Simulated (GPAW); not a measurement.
# As: crystal density minus free atoms

As (space group R3̄m, No. 166), a = 3.822 Å and c = 10.690 Å. The map shows the electron density less that of free, spherical, neutral atoms set at the same places, in a plane through an As atom and its nearest neighbour. It comes from a density by PBE in GPAW (a 450 eV cutoff and 6 × 6 × 6 k-points). The cell and the atoms were relaxed with PBE first. Green marks more electrons than in the free atoms, pink fewer; grey discs hide the 0.65 Å about each nucleus in or near the plane.

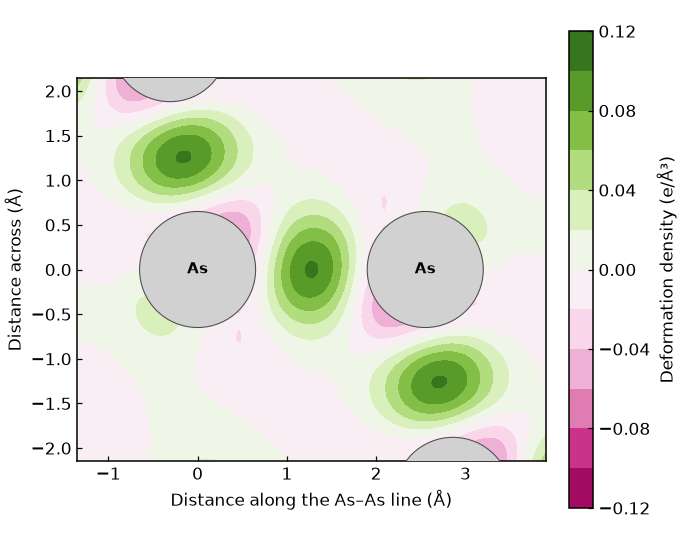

The two atoms are 2.55 Å apart, and the deformation density between them is highest about halfway, at 0.111 e/Å³. Such a ridge between two nuclei is what a covalent bond looks like: electrons are shared there.

Values given without a source come from calculations.

Cost of the run (GPAW, SCF and density, PBE, As, 2 atoms, k-mesh 6×6×6, cutoff 450 eV): 3.3 s of wall time on 8 MPI ranks of Arm Neoverse V2, shared host.
